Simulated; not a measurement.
## Molecular dynamics of BH₂F (part 1 of 5)

The run: molecular dynamics of BH₂F. Method and program: RKS PBE0-D4/def2-SVPD.

It belongs to a series of runs on one base structure; here: dynamics from the start. Figures and captions count atoms from 1; the log counts them from 0 in places.

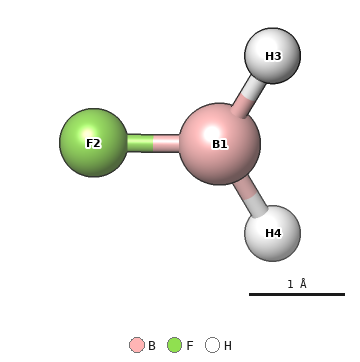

Figure 1. The structure as given in the input (ball-and-stick view, seen at a tilt; atoms are numbered from 1 in the order of the input). Bond lengths as drawn: B–F 1.32 Å and B–H 1.21 Å.

### Key numbers

| quantity | value |
| --- | --- |
| outcome | finished |
| mean temperature over the second half | 732 K |
| trajectory | 250 steps, 62.5 fs |
| ensemble | nvt_langevin |
| temperature in the input | 1500.0 K |
| time step | 0.25 fs |
| potential energy (last step) | −3420.1529 eV |
| mean-field energy (last step) | −3420.1356 eV |
| largest force (length of the vector) (last step) | 2.671 eV/Å |
| hardware | 1 thread of AMD EPYC (Zen 5), 32 GiB of memory available, shared host |
| wall time | 75 s |
| peak memory | 0.11 GiB |

### Notes

So short a trajectory is not equilibrated. The logged temperature at the start can lie below the typed one, since it is counted over all degrees of freedom. The thermostat's set value was ramped during the run, so the run isn't at equilibrium.

### Input
```yaml
crystal:
  periodic: [false, false, false]
  atoms:
    - { symbol: B, position_ang: [0.0, 0.0, -0.019088] }
    - { symbol: F, position_ang: [0.0, 0.0, 1.304081] }
    - { symbol: H, position_ang: [1.068608, 0.0, -0.577496] }
    - { symbol: H, position_ang: [-1.068608, 0.0, -0.577496] }
basis:
  gaussian: { orbitals: def2-SVPD }
hamiltonian:
  xc: pbe0
  dispersion: d4
md:
  timestep: 0.25
  n_steps: 250
  ensemble: nvt_langevin
  temperature: 1500.0
  initial_velocities: maxwell_boltzmann
  seed: 742452
  friction: 0.05
  temperature_schedule:
    - { n_steps: 62, end_temperature: 1500.0 }
    - { n_steps: 188, end_temperature: 10.0 }
```

Launch command:
```bash
dft run input.yaml --threads 1 --pin off --max-ram 2048MiB --backend cpu --events-out ev --progress --plain --runs-dir out
```

### What the program printed
```
Engine: dft, x86_64-unknown-linux-gnu
Functional definition: PBE0
  parameter a = 0.25
  parameter kappa = 0.804
  parameter beta = 0.06672455060314922
  exchange = (1 - a)*pbe_x(kappa = kappa, mu = beta*pi^2/3) + a*exact_x
  correlation = pbe_c(beta = beta)
472 factors; their error is unknown
mean field evaluation 1: about -3419.4305 eV, gradient 2.4e1 eV
mean field evaluation 2: about -3418.5704 eV, gradient 3.5e1 eV
mean field evaluation 4: about -3420.3245 eV, gradient 4.5e-1 eV
mean field evaluation 8: about -3420.3426 eV, gradient 7.5e-4 eV
mean field -3420.34261475 eV, -125.6952727007 hartree, gradient 7.7e-5 eV, S^2 0.000000; 0 other end points of the search recorded, 0 dependent functions left out
the calculation of the forces begins
reference -3420.34264003 eV, -125.6952736297 hartree; 8, 8 occupied and 51, 51 virtual orbitals, 472 factors
md step     0: t =     0.00 fs  T =  1125.0 K (target 1500.0 K)  F+E_penalty+E_count = -3420.35984756 eV  E_kin = 0.581670 eV  (22 SCF iters)
these checks for a lower state are left out or cut short: starts, cluster_reference, orbital_swaps, neighbouring_geometries, increment
472 factors; their error is unknown
mean field evaluation 16: about -3420.3418 eV, gradient 1.3e-5 eV
mean field -3420.34175197 eV, -125.6952409941 hartree, gradient 1.9e-5 eV, S^2 0.000000; 0 other end points of the search recorded, 0 dependent functions left out
the calculation of the forces begins
reference -3420.34177722 eV, -125.6952419221 hartree; 8, 8 occupied and 51, 51 virtual orbitals, 472 factors
md step     1: t =     0.25 fs  T =   935.5 K (target 1500.0 K)  F+E_penalty+E_count = -3420.35898332 eV  E_kin = 0.483703 eV  (24 SCF iters)
[... from here on the SCF iterations and repeated set-up lines of each step are left out, up to the last step ...]
md step     2: t =     0.50 fs  T =   865.9 K (target 1500.0 K)  F+E_penalty+E_count = -3420.35683559 eV  E_kin = 0.447724 eV  (24 SCF iters)
md step     3: t =     0.75 fs  T =   945.3 K (target 1500.0 K)  F+E_penalty+E_count = -3420.35331844 eV  E_kin = 0.488746 eV  (24 SCF iters)
md step     4: t =     1.00 fs  T =  1128.8 K (target 1500.0 K)  F+E_penalty+E_count = -3420.34787858 eV  E_kin = 0.583636 eV  (24 SCF iters)
md step     5: t =     1.25 fs  T =  1093.7 K (target 1500.0 K)  F+E_penalty+E_count = -3420.34043473 eV  E_kin = 0.565464 eV  (25 SCF iters)
md step     6: t =     1.50 fs  T =   977.1 K (target 1500.0 K)  F+E_penalty+E_count = -3420.33165675 eV  E_kin = 0.505176 eV  (25 SCF iters)
md step     7: t =     1.75 fs  T =  1047.7 K (target 1500.0 K)  F+E_penalty+E_count = -3420.32209247 eV  E_kin = 0.541716 eV  (24 SCF iters)
md step     8: t =     2.00 fs  T =  1070.0 K (target 1500.0 K)  F+E_penalty+E_count = -3420.31158766 eV  E_kin = 0.553225 eV  (25 SCF iters)
md step     9: t =     2.25 fs  T =   973.8 K (target 1500.0 K)  F+E_penalty+E_count = -3420.30081186 eV  E_kin = 0.503482 eV  (25 SCF iters)
md step    10: t =     2.50 fs  T =   896.9 K (target 1500.0 K)  F+E_penalty+E_count = -3420.29117998 eV  E_kin = 0.463708 eV  (25 SCF iters)
md step    11: t =     2.75 fs  T =  1007.4 K (target 1500.0 K)  F+E_penalty+E_count = -3420.28217048 eV  E_kin = 0.520863 eV  (25 SCF iters)
md step    12: t =     3.00 fs  T =   926.0 K (target 1500.0 K)  F+E_penalty+E_count = -3420.27133989 eV  E_kin = 0.478784 eV  (25 SCF iters)
md step    13: t =     3.25 fs  T =   859.4 K (target 1500.0 K)  F+E_penalty+E_count = -3420.25835462 eV  E_kin = 0.444358 eV  (24 SCF iters)
md step    14: t =     3.50 fs  T =   998.1 K (target 1500.0 K)  F+E_penalty+E_count = -3420.24358734 eV  E_kin = 0.516042 eV  (25 SCF iters)
md step    15: t =     3.75 fs  T =  1091.2 K (target 1500.0 K)  F+E_penalty+E_count = -3420.22806781 eV  E_kin = 0.564188 eV  (25 SCF iters)
md step    16: t =     4.00 fs  T =  1174.0 K (target 1500.0 K)  F+E_penalty+E_count = -3420.21139732 eV  E_kin = 0.607006 eV  (25 SCF iters)
md step    17: t =     4.25 fs  T =  1061.9 K (target 1500.0 K)  F+E_penalty+E_count = -3420.19339701 eV  E_kin = 0.549024 eV  (22 SCF iters)
md step    18: t =     4.50 fs  T =   953.0 K (target 1500.0 K)  F+E_penalty+E_count = -3420.17500218 eV  E_kin = 0.492739 eV  (25 SCF iters)
md step    19: t =     4.75 fs  T =  1043.1 K (target 1500.0 K)  F+E_penalty+E_count = -3420.15563954 eV  E_kin = 0.539318 eV  (25 SCF iters)
md step    20: t =     5.00 fs  T =  1155.8 K (target 1500.0 K)  F+E_penalty+E_count = -3420.13389909 eV  E_kin = 0.597616 eV  (25 SCF iters)
md step    21: t =     5.25 fs  T =  1057.3 K (target 1500.0 K)  F+E_penalty+E_count = -3420.11118507 eV  E_kin = 0.546677 eV  (25 SCF iters)
md step    22: t =     5.50 fs  T =  1015.3 K (target 1500.0 K)  F+E_penalty+E_count = -3420.09034579 eV  E_kin = 0.524969 eV  (25 SCF iters)
md step    23: t =     5.75 fs  T =   938.9 K (target 1500.0 K)  F+E_penalty+E_count = -3420.07227708 eV  E_kin = 0.485466 eV  (25 SCF iters)
md step    24: t =     6.00 fs  T =   989.7 K (target 1500.0 K)  F+E_penalty+E_count = -3420.05494260 eV  E_kin = 0.511696 eV  (25 SCF iters)
md step    25: t =     6.25 fs  T =   981.0 K (target 1500.0 K)  F+E_penalty+E_count = -3420.03812741 eV  E_kin = 0.507194 eV  (24 SCF iters)
md step    26: t =     6.50 fs  T =   922.6 K (target 1500.0 K)  F+E_penalty+E_count = -3420.02356976 eV  E_kin = 0.477046 eV  (25 SCF iters)
md step    27: t =     6.75 fs  T =   950.6 K (target 1500.0 K)  F+E_penalty+E_count = -3420.01083693 eV  E_kin = 0.491493 eV  (26 SCF iters)
md step    28: t =     7.00 fs  T =   857.5 K (target 1500.0 K)  F+E_penalty+E_count = -3420.00202742 eV  E_kin = 0.443386 eV  (26 SCF iters)
md step    29: t =     7.25 fs  T =   896.8 K (target 1500.0 K)  F+E_penalty+E_count = -3419.99526337 eV  E_kin = 0.463678 eV  (26 SCF iters)
md step    30: t =     7.50 fs  T =   885.8 K (target 1500.0 K)  F+E_penalty+E_count = -3419.98676673 eV  E_kin = 0.458002 eV  (25 SCF iters)
md step    31: t =     7.75 fs  T =   841.9 K (target 1500.0 K)  F+E_penalty+E_count = -3419.97966925 eV  E_kin = 0.435279 eV  (26 SCF iters)
md step    32: t =     8.00 fs  T =   747.6 K (target 1500.0 K)  F+E_penalty+E_count = -3419.97602655 eV  E_kin = 0.386542 eV  (26 SCF iters)
md step    33: t =     8.25 fs  T =   766.1 K (target 1500.0 K)  F+E_penalty+E_count = -3419.97555292 eV  E_kin = 0.396090 eV  (25 SCF iters)
md step    34: t =     8.50 fs  T =   651.7 K (target 1500.0 K)  F+E_penalty+E_count = -3419.97811554 eV  E_kin = 0.336952 eV  (26 SCF iters)
md step    35: t =     8.75 fs  T =   762.8 K (target 1500.0 K)  F+E_penalty+E_count = -3419.98368516 eV  E_kin = 0.394383 eV  (22 SCF iters)
md step    36: t =     9.00 fs  T =   655.8 K (target 1500.0 K)  F+E_penalty+E_count = -3419.98930091 eV  E_kin = 0.339090 eV  (21 SCF iters)
md step    37: t =     9.25 fs  T =   758.1 K (target 1500.0 K)  F+E_penalty+E_count = -3419.99189069 eV  E_kin = 0.391967 eV  (21 SCF iters)
md step    38: t =     9.50 fs  T =   711.6 K (target 1500.0 K)  F+E_penalty+E_count = -3419.99575134 eV  E_kin = 0.367926 eV  (26 SCF iters)
md step    39: t =     9.75 fs  T =   757.7 K (target 1500.0 K)  F+E_penalty+E_count = -3420.00343255 eV  E_kin = 0.391765 eV  (26 SCF iters)
md step    40: t =    10.00 fs  T =   876.8 K (target 1500.0 K)  F+E_penalty+E_count = -3420.01309217 eV  E_kin = 0.453351 eV  (26 SCF iters)
md step    41: t =    10.25 fs  T =   874.3 K (target 1500.0 K)  F+E_penalty+E_count = -3420.02387575 eV  E_kin = 0.452035 eV  (26 SCF iters)
md step    42: t =    10.50 fs  T =   869.7 K (target 1500.0 K)  F+E_penalty+E_count = -3420.03365434 eV  E_kin = 0.449665 eV  (25 SCF iters)
md step    43: t =    10.75 fs  T =   880.1 K (target 1500.0 K)  F+E_penalty+E_count = -3420.04139682 eV  E_kin = 0.455026 eV  (26 SCF iters)
md step    44: t =    11.00 fs  T =   822.3 K (target 1500.0 K)  F+E_penalty+E_count = -3420.04795892 eV  E_kin = 0.425140 eV  (26 SCF iters)
md step    45: t =    11.25 fs  T =   872.1 K (target 1500.0 K)  F+E_penalty+E_count = -3420.05483118 eV  E_kin = 0.450912 eV  (26 SCF iters)
md step    46: t =    11.50 fs  T =   827.0 K (target 1500.0 K)  F+E_penalty+E_count = -3420.06247103 eV  E_kin = 0.427606 eV  (25 SCF iters)
md step    47: t =    11.75 fs  T =  1034.9 K (target 1500.0 K)  F+E_penalty+E_count = -3420.06995149 eV  E_kin = 0.535104 eV  (26 SCF iters)
md step    48: t =    12.00 fs  T =  1032.3 K (target 1500.0 K)  F+E_penalty+E_count = -3420.07830744 eV  E_kin = 0.533734 eV  (26 SCF iters)
md step    49: t =    12.25 fs  T =  1098.3 K (target 1500.0 K)  F+E_penalty+E_count = -3420.08787009 eV  E_kin = 0.567865 eV  (26 SCF iters)
md step    50: t =    12.50 fs  T =  1182.2 K (target 1500.0 K)  F+E_penalty+E_count = -3420.09790021 eV  E_kin = 0.611220 eV  (26 SCF iters)
md step    51: t =    12.75 fs  T =  1275.4 K (target 1500.0 K)  F+E_penalty+E_count = -3420.11064343 eV  E_kin = 0.659436 eV  (25 SCF iters)
md step    52: t =    13.00 fs  T =  1360.4 K (target 1500.0 K)  F+E_penalty+E_count = -3420.12572989 eV  E_kin = 0.703362 eV  (25 SCF iters)
md step    53: t =    13.25 fs  T =  1286.9 K (target 1500.0 K)  F+E_penalty+E_count = -3420.14085965 eV  E_kin = 0.665371 eV  (21 SCF iters)
md step    54: t =    13.50 fs  T =  1231.4 K (target 1500.0 K)  F+E_penalty+E_count = -3420.15526537 eV  E_kin = 0.636682 eV  (25 SCF iters)
md step    55: t =    13.75 fs  T =  1450.4 K (target 1500.0 K)  F+E_penalty+E_count = -3420.16871175 eV  E_kin = 0.749908 eV  (24 SCF iters)
md step    56: t =    14.00 fs  T =  1568.4 K (target 1500.0 K)  F+E_penalty+E_count = -3420.18136324 eV  E_kin = 0.810945 eV  (25 SCF iters)
md step    57: t =    14.25 fs  T =  1693.2 K (target 1500.0 K)  F+E_penalty+E_count = -3420.19326223 eV  E_kin = 0.875427 eV  (25 SCF iters)
md step    58: t =    14.50 fs  T =  1799.1 K (target 1500.0 K)  F+E_penalty+E_count = -3420.20430059 eV  E_kin = 0.930207 eV  (25 SCF iters)
md step    59: t =    14.75 fs  T =  1916.5 K (target 1500.0 K)  F+E_penalty+E_count = -3420.21501001 eV  E_kin = 0.990931 eV  (25 SCF iters)
md step    60: t =    15.00 fs  T =  2055.9 K (target 1500.0 K)  F+E_penalty+E_count = -3420.22322507 eV  E_kin = 1.062961 eV  (25 SCF iters)
md step    61: t =    15.25 fs  T =  2145.7 K (target 1500.0 K)  F+E_penalty+E_count = -3420.22756970 eV  E_kin = 1.109389 eV  (24 SCF iters)
md step    62: t =    15.50 fs  T =  2036.0 K (target 1500.0 K)  F+E_penalty+E_count = -3420.22734287 eV  E_kin = 1.052711 eV  (24 SCF iters)
md step    63: t =    15.75 fs  T =  2176.3 K (target 1496.0 K)  F+E_penalty+E_count = -3420.22322951 eV  E_kin = 1.125251 eV  (24 SCF iters)
md step    64: t =    16.00 fs  T =  2014.4 K (target 1488.1 K)  F+E_penalty+E_count = -3420.21682429 eV  E_kin = 1.041550 eV  (25 SCF iters)
md step    65: t =    16.25 fs  T =  2021.0 K (target 1480.2 K)  F+E_penalty+E_count = -3420.20654207 eV  E_kin = 1.044943 eV  (25 SCF iters)
md step    66: t =    16.50 fs  T =  2033.0 K (target 1472.3 K)  F+E_penalty+E_count = -3420.19168555 eV  E_kin = 1.051123 eV  (23 SCF iters)
md step    67: t =    16.75 fs  T =  2128.0 K (target 1464.3 K)  F+E_penalty+E_count = -3420.17319290 eV  E_kin = 1.100260 eV  (23 SCF iters)
md step    68: t =    17.00 fs  T =  2089.6 K (target 1456.4 K)  F+E_penalty+E_count = -3420.15040144 eV  E_kin = 1.080410 eV  (22 SCF iters)
md step    69: t =    17.25 fs  T =  2003.1 K (target 1448.5 K)  F+E_penalty+E_count = -3420.12564759 eV  E_kin = 1.035704 eV  (23 SCF iters)
md step    70: t =    17.50 fs  T =  1957.0 K (target 1440.6 K)  F+E_penalty+E_count = -3420.09940754 eV  E_kin = 1.011870 eV  (23 SCF iters)
md step    71: t =    17.75 fs  T =  1813.4 K (target 1432.6 K)  F+E_penalty+E_count = -3420.07219719 eV  E_kin = 0.937604 eV  (21 SCF iters)
md step    72: t =    18.00 fs  T =  1940.0 K (target 1424.7 K)  F+E_penalty+E_count = -3420.04215040 eV  E_kin = 1.003081 eV  (25 SCF iters)
md step    73: t =    18.25 fs  T =  2191.6 K (target 1416.8 K)  F+E_penalty+E_count = -3420.00339961 eV  E_kin = 1.133170 eV  (25 SCF iters)
md step    74: t =    18.50 fs  T =  2053.4 K (target 1408.9 K)  F+E_penalty+E_count = -3419.96041329 eV  E_kin = 1.061684 eV  (25 SCF iters)
md step    75: t =    18.75 fs  T =  2038.8 K (target 1400.9 K)  F+E_penalty+E_count = -3419.91610840 eV  E_kin = 1.054156 eV  (25 SCF iters)
md step    76: t =    19.00 fs  T =  1872.9 K (target 1393.0 K)  F+E_penalty+E_count = -3419.86800025 eV  E_kin = 0.968377 eV  (25 SCF iters)
md step    77: t =    19.25 fs  T =  1752.4 K (target 1385.1 K)  F+E_penalty+E_count = -3419.82259454 eV  E_kin = 0.906044 eV  (24 SCF iters)
md step    78: t =    19.50 fs  T =  1840.2 K (target 1377.2 K)  F+E_penalty+E_count = -3419.78016668 eV  E_kin = 0.951442 eV  (24 SCF iters)
md step    79: t =    19.75 fs  T =  1824.0 K (target 1369.2 K)  F+E_penalty+E_count = -3419.73781864 eV  E_kin = 0.943061 eV  (25 SCF iters)
md step    80: t =    20.00 fs  T =  1646.2 K (target 1361.3 K)  F+E_penalty+E_count = -3419.69799233 eV  E_kin = 0.851170 eV  (25 SCF iters)
md step    81: t =    20.25 fs  T =  1502.0 K (target 1353.4 K)  F+E_penalty+E_count = -3419.66358782 eV  E_kin = 0.776590 eV  (25 SCF iters)
md step    82: t =    20.50 fs  T =  1554.6 K (target 1345.5 K)  F+E_penalty+E_count = -3419.63562662 eV  E_kin = 0.803768 eV  (25 SCF iters)
md step    83: t =    20.75 fs  T =  1533.4 K (target 1337.5 K)  F+E_penalty+E_count = -3419.61866385 eV  E_kin = 0.792813 eV  (25 SCF iters)
md step    84: t =    21.00 fs  T =  1506.7 K (target 1329.6 K)  F+E_penalty+E_count = -3419.61151624 eV  E_kin = 0.779032 eV  (25 SCF iters)
md step    85: t =    21.25 fs  T =  1586.6 K (target 1321.7 K)  F+E_penalty+E_count = -3419.60725082 eV  E_kin = 0.820324 eV  (25 SCF iters)
md step    86: t =    21.50 fs  T =  1483.3 K (target 1313.8 K)  F+E_penalty+E_count = -3419.60135700 eV  E_kin = 0.766939 eV  (25 SCF iters)
md step    87: t =    21.75 fs  T =  1114.0 K (target 1305.8 K)  F+E_penalty+E_count = -3419.59752190 eV  E_kin = 0.575978 eV  (25 SCF iters)
md step    88: t =    22.00 fs  T =  1114.2 K (target 1297.9 K)  F+E_penalty+E_count = -3419.59938757 eV  E_kin = 0.576102 eV  (21 SCF iters)
md step    89: t =    22.25 fs  T =  1117.6 K (target 1290.0 K)  F+E_penalty+E_count = -3419.60454647 eV  E_kin = 0.577836 eV  (26 SCF iters)
md step    90: t =    22.50 fs  T =  1189.3 K (target 1282.0 K)  F+E_penalty+E_count = -3419.61172052 eV  E_kin = 0.614930 eV  (26 SCF iters)
md step    91: t =    22.75 fs  T =  1271.2 K (target 1274.1 K)  F+E_penalty+E_count = -3419.61754772 eV  E_kin = 0.657266 eV  (26 SCF iters)
md step    92: t =    23.00 fs  T =  1354.1 K (target 1266.2 K)  F+E_penalty+E_count = -3419.62169356 eV  E_kin = 0.700128 eV  (26 SCF iters)
md step    93: t =    23.25 fs  T =  1464.0 K (target 1258.3 K)  F+E_penalty+E_count = -3419.62772190 eV  E_kin = 0.756943 eV  (26 SCF iters)
md step    94: t =    23.50 fs  T =  1292.3 K (target 1250.3 K)  F+E_penalty+E_count = -3419.62930631 eV  E_kin = 0.668178 eV  (25 SCF iters)
md step    95: t =    23.75 fs  T =  1231.7 K (target 1242.4 K)  F+E_penalty+E_count = -3419.61970284 eV  E_kin = 0.636829 eV  (26 SCF iters)
md step    96: t =    24.00 fs  T =  1434.0 K (target 1234.5 K)  F+E_penalty+E_count = -3419.60010238 eV  E_kin = 0.741445 eV  (26 SCF iters)
md step    97: t =    24.25 fs  T =  1365.3 K (target 1226.6 K)  F+E_penalty+E_count = -3419.56798052 eV  E_kin = 0.705932 eV  (26 SCF iters)
md step    98: t =    24.50 fs  T =  1136.8 K (target 1218.6 K)  F+E_penalty+E_count = -3419.52786155 eV  E_kin = 0.587778 eV  (26 SCF iters)
md step    99: t =    24.75 fs  T =  1266.0 K (target 1210.7 K)  F+E_penalty+E_count = -3419.47873231 eV  E_kin = 0.654575 eV  (26 SCF iters)
md step   100: t =    25.00 fs  T =  1065.8 K (target 1202.8 K)  F+E_penalty+E_count = -3419.42117453 eV  E_kin = 0.551038 eV  (26 SCF iters)
md step   101: t =    25.25 fs  T =  1049.4 K (target 1194.9 K)  F+E_penalty+E_count = -3419.36110294 eV  E_kin = 0.542558 eV  (26 SCF iters)
md step   102: t =    25.50 fs  T =   972.3 K (target 1186.9 K)  F+E_penalty+E_count = -3419.30251489 eV  E_kin = 0.502708 eV  (27 SCF iters)
md step   103: t =    25.75 fs  T =  1014.8 K (target 1179.0 K)  F+E_penalty+E_count = -3419.24250554 eV  E_kin = 0.524704 eV  (26 SCF iters)
md step   104: t =    26.00 fs  T =   857.3 K (target 1171.1 K)  F+E_penalty+E_count = -3419.18276310 eV  E_kin = 0.443242 eV  (27 SCF iters)
md step   105: t =    26.25 fs  T =   904.2 K (target 1163.2 K)  F+E_penalty+E_count = -3419.13507566 eV  E_kin = 0.467509 eV  (22 SCF iters)
md step   106: t =    26.50 fs  T =   882.9 K (target 1155.2 K)  F+E_penalty+E_count = -3419.10368347 eV  E_kin = 0.456486 eV  (27 SCF iters)
md step   107: t =    26.75 fs  T =   805.9 K (target 1147.3 K)  F+E_penalty+E_count = -3419.09455711 eV  E_kin = 0.416699 eV  (28 SCF iters)
md step   108: t =    27.00 fs  T =   845.0 K (target 1139.4 K)  F+E_penalty+E_count = -3419.10840968 eV  E_kin = 0.436904 eV  (27 SCF iters)
md step   109: t =    27.25 fs  T =   696.5 K (target 1131.5 K)  F+E_penalty+E_count = -3419.13493997 eV  E_kin = 0.360102 eV  (28 SCF iters)
md step   110: t =    27.50 fs  T =   817.2 K (target 1123.5 K)  F+E_penalty+E_count = -3419.16997282 eV  E_kin = 0.422504 eV  (27 SCF iters)
md step   111: t =    27.75 fs  T =   817.7 K (target 1115.6 K)  F+E_penalty+E_count = -3419.20943600 eV  E_kin = 0.422799 eV  (26 SCF iters)
md step   112: t =    28.00 fs  T =   782.1 K (target 1107.7 K)  F+E_penalty+E_count = -3419.24580099 eV  E_kin = 0.404372 eV  (26 SCF iters)
md step   113: t =    28.25 fs  T =   864.7 K (target 1099.8 K)  F+E_penalty+E_count = -3419.28258470 eV  E_kin = 0.447074 eV  (26 SCF iters)
md step   114: t =    28.50 fs  T =  1003.4 K (target 1091.8 K)  F+E_penalty+E_count = -3419.32172321 eV  E_kin = 0.518820 eV  (25 SCF iters)
md step   115: t =    28.75 fs  T =   998.6 K (target 1083.9 K)  F+E_penalty+E_count = -3419.35926009 eV  E_kin = 0.516303 eV  (26 SCF iters)
md step   116: t =    29.00 fs  T =  1041.2 K (target 1076.0 K)  F+E_penalty+E_count = -3419.39436235 eV  E_kin = 0.538343 eV  (26 SCF iters)
md step   117: t =    29.25 fs  T =   940.5 K (target 1068.1 K)  F+E_penalty+E_count = -3419.42856934 eV  E_kin = 0.486297 eV  (26 SCF iters)
md step   118: t =    29.50 fs  T =   928.6 K (target 1060.1 K)  F+E_penalty+E_count = -3419.45837588 eV  E_kin = 0.480137 eV  (26 SCF iters)
md step   119: t =    29.75 fs  T =   924.2 K (target 1052.2 K)  F+E_penalty+E_count = -3419.48048288 eV  E_kin = 0.477852 eV  (26 SCF iters)
md step   120: t =    30.00 fs  T =   948.0 K (target 1044.3 K)  F+E_penalty+E_count = -3419.49738843 eV  E_kin = 0.490173 eV  (26 SCF iters)
md step   121: t =    30.25 fs  T =  1044.0 K (target 1036.4 K)  F+E_penalty+E_count = -3419.51224079 eV  E_kin = 0.539789 eV  (26 SCF iters)
md step   122: t =    30.50 fs  T =  1149.7 K (target 1028.4 K)  F+E_penalty+E_count = -3419.52319902 eV  E_kin = 0.594421 eV  (22 SCF iters)
md step   123: t =    30.75 fs  T =  1209.9 K (target 1020.5 K)  F+E_penalty+E_count = -3419.53292866 eV  E_kin = 0.625545 eV  (26 SCF iters)
md step   124: t =    31.00 fs  T =  1080.8 K (target 1012.6 K)  F+E_penalty+E_count = -3419.54531359 eV  E_kin = 0.558840 eV  (26 SCF iters)
md step   125: t =    31.25 fs  T =  1124.3 K (target 1004.7 K)  F+E_penalty+E_count = -3419.55849419 eV  E_kin = 0.581307 eV  (25 SCF iters)
md step   126: t =    31.50 fs  T =  1045.3 K (target 996.7 K)  F+E_penalty+E_count = -3419.57270118 eV  E_kin = 0.540469 eV  (25 SCF iters)
md step   127: t =    31.75 fs  T =  1190.8 K (target 988.8 K)  F+E_penalty+E_count = -3419.59111513 eV  E_kin = 0.615694 eV  (24 SCF iters)
md step   128: t =    32.00 fs  T =  1323.6 K (target 980.9 K)  F+E_penalty+E_count = -3419.61395063 eV  E_kin = 0.684333 eV  (24 SCF iters)
```
